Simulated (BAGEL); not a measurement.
# PNH4 (SMILES N=[PH3]) at FCI/STO-3G (density fitting with qzvpp-jkfit)

What is the vertical ionisation energy of PNH4 at FCI/STO-3G (density fitting with qzvpp-jkfit)? 

The calculation is run with BAGEL 1.2.2.

## (1) The structure to begin with

The species is PNH4 (6 atoms), meant as a singlet with charge 0. SMILES: `N=[PH3]`. Geometry: relaxed at GFN2-xTB.

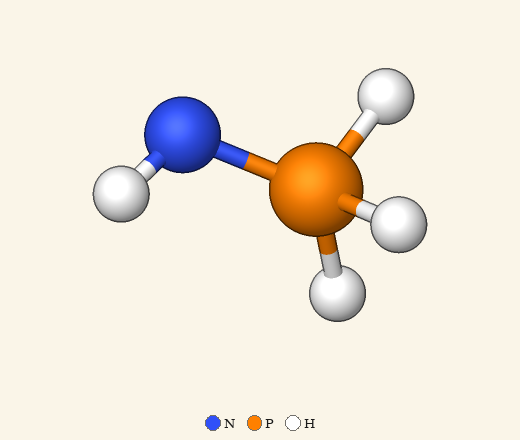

Viewed from a chosen angle; nitrogen blue, phosphorus orange, hydrogen white.

## (2) A single-point energy at FCI/STO-3G (density fitting with qzvpp-jkfit)

fci.json reads:

```json
{ "bagel": [

{
  "title": "molecule",
  "basis": "sto-3g",
  "df_basis": "qzvpp-jkfit",
  "angstrom": true,
  "geometry": [
    { "atom": "N", "xyz": [       0.614450,      -0.712610,       0.868100 ] },
    { "atom": "P", "xyz": [      -0.156770,       0.225050,      -0.081540 ] },
    { "atom": "H", "xyz": [       1.035260,      -1.519270,       0.433750 ] },
    { "atom": "H", "xyz": [      -1.299680,      -0.179570,      -0.781270 ] },
    { "atom": "H", "xyz": [       0.465280,       0.930830,      -1.118320 ] },
    { "atom": "H", "xyz": [      -0.658550,       1.255570,       0.679280 ] }
  ]
},

{
  "title": "hf"
},

{
  "title": "fci",
  "nstate": 1,
  "ncore": 6
}

]}
```

Command:

```sh
BAGEL_NUM_THREADS=1 BAGEL fci.json > fci.out
```

Standard output:

```text
* using 1 threads per process

  ===============================================================
  ===============================================================

  *** Geometry ***

  { "atom" : "N", "xyz" : [      1.161142,     -1.346638,      1.640471 ] },
  { "atom" : "P", "xyz" : [     -0.296252,      0.425283,     -0.154088 ] },
  { "atom" : "H", "xyz" : [      1.956358,     -2.871004,      0.819669 ] },
  { "atom" : "H", "xyz" : [     -2.456039,     -0.339338,     -1.476386 ] },
  { "atom" : "H", "xyz" : [      0.879252,      1.759014,     -2.113319 ] },
  { "atom" : "H", "xyz" : [     -1.244479,      2.372683,      1.283653 ] },

  Number of auxiliary basis functions:      277

  Since a DF basis is specified, we compute 2- and 3-index integrals:
    o Being stored without compression. Storage requirement is 0.001 GB

  Number of basis functions:       18
  Number of electrons      :       26

    * METHOD: MOLECULE                             0.04

  *** RHF ***

  === Nuclear Repulsion ===
    66.1910095318

      * DIIS with orbital gradients will be used.

  === RHF iteration (sto-3g) ===
      0       -392.70596987          0.02736296           0.00
      1       -392.78226294          0.01228059           0.00
      2       -392.80178698          0.00152784           0.00
      3       -392.80239082          0.00034432           0.00
      4       -392.80244238          0.00008140           0.00
      5       -392.80244563          0.00001977           0.00
      6       -392.80244579          0.00000409           0.00
      7       -392.80244580          0.00000054           0.00
      8       -392.80244580          0.00000015           0.00
      9       -392.80244580          0.00000004           0.00
     10       -392.80244580          0.00000001           0.00
    * SCF iteration converged.

    * Permanent dipole moment:
           (    0.643993,    -0.656969,     1.195430) a.u.

    * METHOD: HF                                   0.06

  ---------------------------
        FCI calculation
  ---------------------------

  Performs exactly the same way as Knowles & Handy 1984 CPL

  o alpha-beta strings
      length:          1584
  o size of the space
      determinant space:  627264
      spin-adapted space: 169884

  o single displacement lists (alpha)
      length:         33264
  o single displacement lists (beta)
      length:         33264

     guess   0:   closed 1111111.....         open ............

  === FCI iteration ===

      0  0      -392.80244580     5.61e-04      0.94
      1  0      -392.90874820     2.51e-04      0.93
      2  0      -392.92296094     1.25e-04      0.93
      3  0      -392.92641509     5.33e-05      0.90
      4  0      -392.92696077     2.60e-05      0.94
      5  0      -392.92708904     1.14e-05      0.88
      6  0      -392.92711235     5.35e-06      0.86
      7  0      -392.92711648     2.14e-06      0.87
      8  0      -392.92711724     8.59e-07      0.87
      9  0      -392.92711737     3.86e-07      0.86
     10  0      -392.92711740     1.94e-07      0.87
     11  0      -392.92711740     9.21e-08      0.92
     12  0      -392.92711740     4.09e-08      0.91
     13  0      -392.92711740     1.69e-08      0.90
     14  0      -392.92711740     7.28e-09      0.90
     15  0      -392.92711740     2.98e-09      0.90
     16  0      -392.92711740     1.28e-09      0.91
     17  0      -392.92711740     5.26e-10      1.01
     18  0      -392.92711740     2.15e-10      1.01
     19  0 *    -392.92711740     8.82e-11      0.94

     * ci vector, state   0, <S^2> = 0.0000
       2222222.....    -0.9532228231
       222222..2...     0.0645628175
       222.222.2...     0.0519263618
       222222b.a...     0.0511551478
       222222a.b...     0.0511551478

    * METHOD: FCI                                 18.57

  ===============================================================
```

Run time: 19 s. Hardware: 1 thread of Arm Neoverse V2, shared host; peak memory 0.98 GiB.

## (3) The doublet cation

input.json reads:

```json
{ "bagel": [

{
  "title": "molecule",
  "basis": "sto-3g",
  "df_basis": "qzvpp-jkfit",
  "angstrom": true,
  "geometry": [
    { "atom": "N", "xyz": [    0.614450,   -0.712610,    0.868100 ] },
    { "atom": "P", "xyz": [   -0.156770,    0.225050,   -0.081540 ] },
    { "atom": "H", "xyz": [    1.035260,   -1.519270,    0.433750 ] },
    { "atom": "H", "xyz": [   -1.299680,   -0.179570,   -0.781270 ] },
    { "atom": "H", "xyz": [    0.465280,    0.930830,   -1.118320 ] },
    { "atom": "H", "xyz": [   -0.658550,    1.255570,    0.679280 ] }
  ]
},
{
  "title": "hf",
  "charge": 2
},
{
  "title": "fci",
  "nstate": 1,
  "charge": 1,
  "ncore": 6,
  "nspin": 1
}

]}
```

Command:

```sh
BAGEL_NUM_THREADS=1 BAGEL input.json > input.out
```

Standard output:

```text
* using 1 threads per process

  ===============================================================
  ===============================================================

  *** Geometry ***

  { "atom" : "N", "xyz" : [      1.161142,     -1.346638,      1.640471 ] },
  { "atom" : "P", "xyz" : [     -0.296252,      0.425283,     -0.154088 ] },
  { "atom" : "H", "xyz" : [      1.956358,     -2.871004,      0.819669 ] },
  { "atom" : "H", "xyz" : [     -2.456039,     -0.339338,     -1.476386 ] },
  { "atom" : "H", "xyz" : [      0.879252,      1.759014,     -2.113319 ] },
  { "atom" : "H", "xyz" : [     -1.244479,      2.372683,      1.283653 ] },

  Number of auxiliary basis functions:      277

  Since a DF basis is specified, we compute 2- and 3-index integrals:
    o Being stored without compression. Storage requirement is 0.001 GB

  Number of basis functions:       18
  Number of electrons      :       26

    * METHOD: MOLECULE                             0.04

  *** RHF ***

  === Nuclear Repulsion ===
    66.1910095318

      * DIIS with orbital gradients will be used.

  === RHF iteration (sto-3g) ===
      0       -391.93012625          0.02513451           0.00
      1       -392.00946717          0.00662499           0.00
      2       -392.01443963          0.00238992           0.00
      3       -392.01559686          0.00093976           0.00
      4       -392.01579547          0.00016777           0.00
      5       -392.01580218          0.00001841           0.00
      6       -392.01580226          0.00000294           0.00
      7       -392.01580226          0.00000048           0.00
      8       -392.01580226          0.00000028           0.00
      9       -392.01580226          0.00000023           0.00
     10       -392.01580226          0.00000014           0.00
     11       -392.01580226          0.00000006           0.00
     12       -392.01580226          0.00000003           0.00
     13       -392.01580226          0.00000001           0.00
    * SCF iteration converged.

    * Permanent dipole moment:
           (   -0.083677,     0.429469,     0.968505) a.u.

    * METHOD: HF                                   0.07

  ---------------------------
        FCI calculation
  ---------------------------

  Performs exactly the same way as Knowles & Handy 1984 CPL

  o alpha-beta strings
      length:          1716
  o size of the space
      determinant space:  731808
      spin-adapted space: 339768

  o single displacement lists (alpha)
      length:         33264
  o single displacement lists (beta)
      length:         38808

     guess   0:   closed 111111......         open ......1.....

  === FCI iteration ===

      0  0      -392.59593727     5.85e-04      1.08
      1  0      -392.74622451     2.87e-04      1.05
      2  0      -392.77197491     1.26e-04      1.09
      3  0      -392.77625184     4.91e-05      1.06
      4  0      -392.77682746     2.00e-05      1.07
      5  0      -392.77692981     9.14e-06      1.09
      6  0      -392.77695086     4.84e-06      1.08
      7  0      -392.77695624     2.30e-06      1.06
      8  0      -392.77695727     1.05e-06      1.07
      9  0      -392.77695750     4.45e-07      1.07
     10  0      -392.77695755     2.09e-07      1.08
     11  0      -392.77695756     1.17e-07      1.19
     12  0      -392.77695756     6.21e-08      1.14
     13  0      -392.77695756     3.29e-08      1.17
     14  0      -392.77695756     1.50e-08      1.18
     15  0      -392.77695756     6.43e-09      1.12
     16  0      -392.77695756     3.22e-09      1.16
     17  0      -392.77695756     2.24e-09      1.07
     18  0      -392.77695756     2.38e-09      1.07
     19  0      -392.77695756     2.57e-09      1.10
    ** throwing out 1 trial vectors **
     20  0      -392.77695756     1.86e-09      1.19
    ** throwing out 1 trial vectors **
     21  0      -392.77695756     9.27e-10      1.09
    ** throwing out 1 trial vectors **
     22  0      -392.77695756     4.04e-10      1.11
    ** throwing out 1 trial vectors **
     23  0      -392.77695756     1.66e-10      1.12
    ** throwing out 1 trial vectors **
     24  0 *    -392.77695756     6.76e-11      0.94

     * ci vector, state   0, <S^2> = 0.7500
       222222a.....     0.9230443463
       2222a22.....     0.1097127811
       222a22ab....    -0.1035269297
       222b22aa....     0.0909091745
       22222baa....    -0.0840577701
       22222aab....     0.0753432661
       22a222a....b     0.0711773507
       2222b2a.a...    -0.0666571266
       2222.2a.2...     0.0622790607
       a22222ab....     0.0554478118
       2a2222a....b    -0.0500778121

    * METHOD: FCI                                 27.82

  ===============================================================
```

Run time: 28 s. Hardware: 1 thread of Arm Neoverse V2, shared host; peak memory 1.2 GiB.

## (4) Results

At FCI/STO-3G (density fitting with qzvpp-jkfit), 6 core orbitals frozen:

```
                                          quantity          value
                        singlet PNH4: total energy  -392.92712 Eh
                      doublet cation: total energy  -392.77696 Eh
vertical ionisation energy (to the doublet cation)       4.086 eV
```

What this shows: Removing an electron at fixed nuclei costs 4.09 eV (394 kJ/mol). In a minimal basis such a difference can be off by several eV, whatever the method.
